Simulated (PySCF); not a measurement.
## Run report: C6H12O, geometry relaxation

C6H12O, SMILES CCCCCC=O, computed with PBE0-D3(BJ)/def2-SVP geometry optimisation from a GFN2-xTB Hessian, gas phase (PySCF 2.14.0).

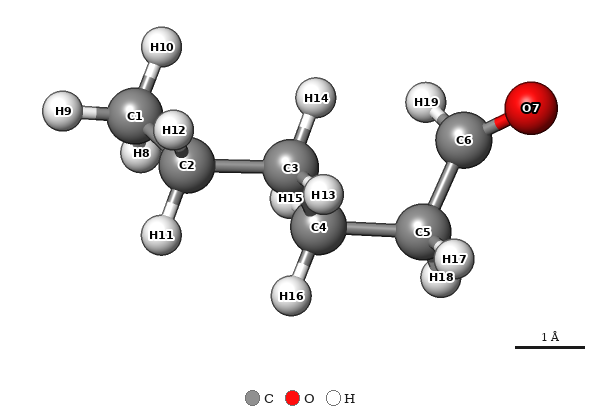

Fig. 1: The starting structure (ball-and-stick view, seen at a tilt; atoms are numbered from 1 in the order of the input).

**Results in brief**

| quantity | value |
| --- | --- |
| outcome | converged |
| total energy | −310.498623 hartree |
| hardware | 1 CPU thread, shared host |
| wall time | 41 s |
| peak memory | 0.63 GiB |

**Input**
```
{"job": {"kind": "geom", "xc": "PBE0", "basis": "def2-SVP", "d3": "d3bj", "grid": 1, "maxiter": 40}, "charge": 0, "multiplicity": 1}
C     -2.152766     1.193687    -0.004057
C     -1.777210    -0.189040     0.516266
C     -0.267419    -0.421515     0.576741
C      0.388867    -0.477466    -0.801805
C      1.879439    -0.800489    -0.692706
C      2.632863     0.289305     0.009379
O      3.471968     0.131617     0.850090
H     -1.853811     1.318686    -1.041553
H     -3.229090     1.337444     0.054916
H     -1.671554     1.967172     0.590610
H     -2.234431    -0.952414    -0.117635
H     -2.185479    -0.308270     1.522254
H     -0.078464    -1.366139     1.092430
H      0.198805     0.371789     1.166361
H      0.269347     0.480273    -1.311113
H     -0.101895    -1.243203    -1.406050
H      2.040331    -1.747187    -0.174170
H      2.307699    -0.882124    -1.696596
H      2.352996     1.307124    -0.333195
```

The first line tells a small driver script what to run in PySCF; the rest is the geometry in Å.

Launch command:
```bash
OMP_NUM_THREADS=1 python <driver script> task.json out
```

**The program's output**
```
step      E/eV     max force
  0     -8449.04663   0.8768
  1     -8449.09661   0.1961
  2     -8449.09795   0.0564
  3     -8449.09789   0.0168
```

**Trajectory as extended XYZ (Å, eV, eV/Å), 4 frames, from step=0 to step=3**
```
19
Properties=species:S:1:pos:R:3:forces:R:3 step=0 energy=-8449.04663
C    -2.1528    1.1937   -0.0041    0.0300  -0.6580   0.2140
C    -1.7772   -0.1890    0.5163    0.4920   0.5510  -0.0170
C    -0.2674   -0.4215    0.5767   -0.5380  -0.0770  -0.6880
C     0.3889   -0.4775   -0.8018    0.4190  -0.1830   0.7130
C     1.8794   -0.8005   -0.6927   -0.4130   0.2370   0.0490
C     2.6329    0.2893    0.0094    0.0200  -0.3610  -0.0720
O     3.4720    0.1316    0.8501    0.1890  -0.0240   0.2210
H    -1.8538    1.3187   -1.0416    0.1090   0.1470  -0.4500
H    -3.2291    1.3374    0.0549   -0.4360   0.1600  -0.0280
H    -1.6716    1.9672    0.5906    0.1810   0.3940   0.2150
H    -2.2344   -0.9524   -0.1176   -0.1900  -0.3240  -0.1290
H    -2.1855   -0.3083    1.5223   -0.1930  -0.1260   0.2870
H    -0.0785   -1.3661    1.0924    0.1550  -0.2630   0.2190
H     0.1988    0.3718    1.1664    0.1730   0.2270   0.3100
H     0.2693    0.4803   -1.3111   -0.1060   0.3020  -0.2770
H    -0.1019   -1.2432   -1.4060   -0.1750  -0.1600  -0.2690
H     2.0403   -1.7472   -0.1742    0.1670  -0.2680   0.1460
H     2.3077   -0.8821   -1.6966    0.1940  -0.0600  -0.3300
H     2.3530    1.3071   -0.3332   -0.0790   0.4840  -0.1160
19
Properties=species:S:1:pos:R:3:forces:R:3 step=1 energy=-8449.09661
C    -2.1600    1.1984   -0.0034   -0.0130   0.1140  -0.0420
C    -1.7929   -0.1796    0.5202   -0.0720  -0.1400  -0.0030
C    -0.2955   -0.4589    0.5775    0.1240   0.0590   0.1400
C     0.3990   -0.4892   -0.7779   -0.1020   0.0070  -0.1190
C     1.8896   -0.7934   -0.6850    0.0610  -0.0920  -0.0050
C     2.6652    0.3086   -0.0194   -0.0100   0.1200   0.0180
O     3.5003    0.1605    0.8308   -0.0060  -0.0120  -0.0110
H    -1.8399    1.3461   -1.0481   -0.0130  -0.0090   0.0430
H    -3.2489    1.3635    0.0269    0.0420  -0.0140   0.0040
H    -1.6880    1.9919    0.6014   -0.0190  -0.0280  -0.0270
H    -2.2798   -0.9553   -0.1021    0.0250   0.0530   0.0430
H    -2.2133   -0.3045    1.5336    0.0230  -0.0010  -0.0410
H    -0.1225   -1.4269    1.0829   -0.0200   0.0560  -0.0210
H     0.1906    0.3025    1.2228   -0.0500  -0.0890  -0.0640
H     0.2636    0.4791   -1.2954    0.0080  -0.0570   0.0230
H    -0.0876   -1.2436   -1.4229    0.0370   0.0560   0.0380
H     2.0925   -1.7348   -0.1467   -0.0040   0.0560  -0.0310
H     2.3117   -0.8973   -1.7037   -0.0270   0.0050   0.0470
H     2.4062    1.3424   -0.3913    0.0160  -0.0820   0.0090
19
Properties=species:S:1:pos:R:3:forces:R:3 step=2 energy=-8449.09795
C    -2.1560    1.2043    0.0039    0.0000   0.0060  -0.0110
C    -1.7912   -0.1814    0.5163   -0.0010  -0.0050   0.0080
C    -0.2922   -0.4580    0.5750   -0.0020  -0.0030   0.0010
C     0.3974   -0.4986   -0.7834    0.0020   0.0130  -0.0060
C     1.8912   -0.7959   -0.6860    0.0030   0.0020   0.0010
C     2.6550    0.3136   -0.0170    0.0270  -0.0010   0.0210
O     3.4728    0.1712    0.8517   -0.0380   0.0210  -0.0360
H    -1.8387    1.3580   -1.0396   -0.0030  -0.0020   0.0090
H    -3.2434    1.3704    0.0396    0.0040  -0.0010  -0.0020
H    -1.6803    1.9908    0.6128   -0.0040  -0.0050  -0.0030
H    -2.2763   -0.9492   -0.1130    0.0000  -0.0010   0.0030
H    -2.2124   -0.3146    1.5270    0.0020   0.0020  -0.0070
H    -0.1192   -1.4210    1.0861   -0.0020   0.0040   0.0000
H     0.1924    0.3059    1.2114    0.0010  -0.0030   0.0060
H     0.2584    0.4631   -1.3089    0.0020  -0.0110   0.0030
H    -0.0851   -1.2593   -1.4194    0.0000  -0.0030  -0.0020
H     2.0973   -1.7341   -0.1468   -0.0010   0.0120  -0.0010
H     2.3148   -0.8967   -1.7027   -0.0010  -0.0010   0.0030
H     2.4057    1.3407   -0.4070    0.0100  -0.0250   0.0130
19
Properties=species:S:1:pos:R:3:forces:R:3 step=3 energy=-8449.09789
C    -2.1508    1.2069    0.0051   -0.0030  -0.0130   0.0020
C    -1.7928   -0.1819    0.5152    0.0110   0.0090   0.0000
C    -0.2948   -0.4654    0.5752   -0.0060   0.0060  -0.0040
C     0.3969   -0.5016   -0.7826    0.0080  -0.0070   0.0130
C     1.8915   -0.7951   -0.6835   -0.0010   0.0070   0.0040
C     2.6530    0.3205   -0.0215    0.0020  -0.0110   0.0030
O     3.4709    0.1868    0.8477   -0.0090   0.0070  -0.0070
H    -1.8317    1.3615   -1.0373    0.0010  -0.0010  -0.0030
H    -3.2374    1.3775    0.0399    0.0010   0.0000  -0.0010
H    -1.6727    1.9896    0.6165    0.0000   0.0020   0.0010
H    -2.2807   -0.9461   -0.1159   -0.0010  -0.0030  -0.0020
H    -2.2154   -0.3151    1.5249   -0.0030   0.0000   0.0030
H    -0.1275   -1.4320    1.0813    0.0010   0.0030  -0.0010
H     0.1923    0.2924    1.2174   -0.0040  -0.0040  -0.0030
H     0.2565    0.4601   -1.3066   -0.0010   0.0040  -0.0030
H    -0.0827   -1.2625   -1.4206    0.0000  -0.0020   0.0000
H     2.0997   -1.7290   -0.1382    0.0010   0.0040   0.0000
H     2.3149   -0.9013   -1.6996    0.0030  -0.0010   0.0010
H     2.4010    1.3437   -0.4173    0.0010   0.0020  -0.0020
```

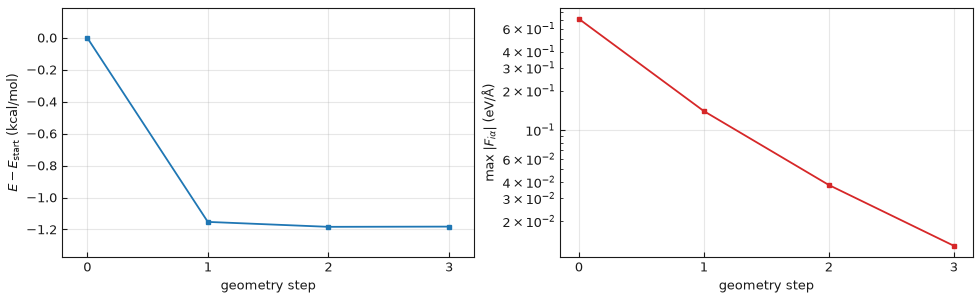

Fig. 2: Progress of the relaxation, step by step (steps are counted from 0).

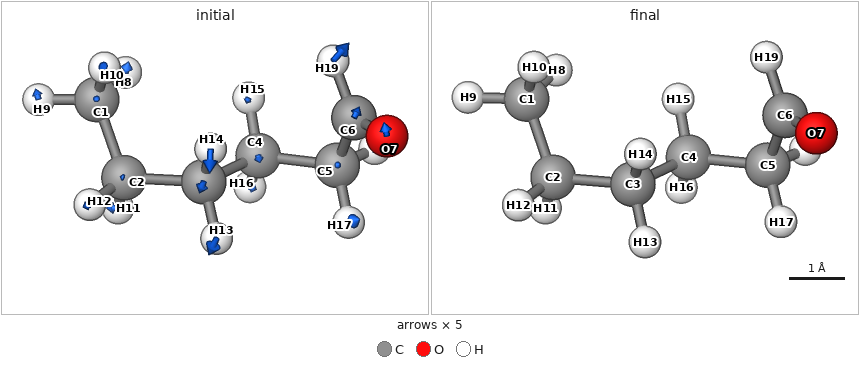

Fig. 3: Before (left) and after (right) the relaxation, at one scale (ball-and-stick view, seen at a tilt). The blue arrows give the displacements, magnified 5 times. After 3 geometry steps the energy has fallen by 1.18 kcal/mol. Largest force component: 0.71 eV/Å at the start, 0.013 eV/Å at the end. H19 moves most after the best rigid fit: 0.10 Å. Largest moves by element: H 0.10 Å, O 0.06 Å, C 0.05 Å. Among the contacts that change: C6–H19 1.110 → 1.126 Å, C1–H10 1.088 → 1.102 Å, C3–H14 1.093 → 1.106 Å, C5–C6 1.499 → 1.504 Å. (Atoms are counted from 1 in the order of the input.)

Hardware: one thread of Arm Neoverse V1. The machine was shared with other jobs.
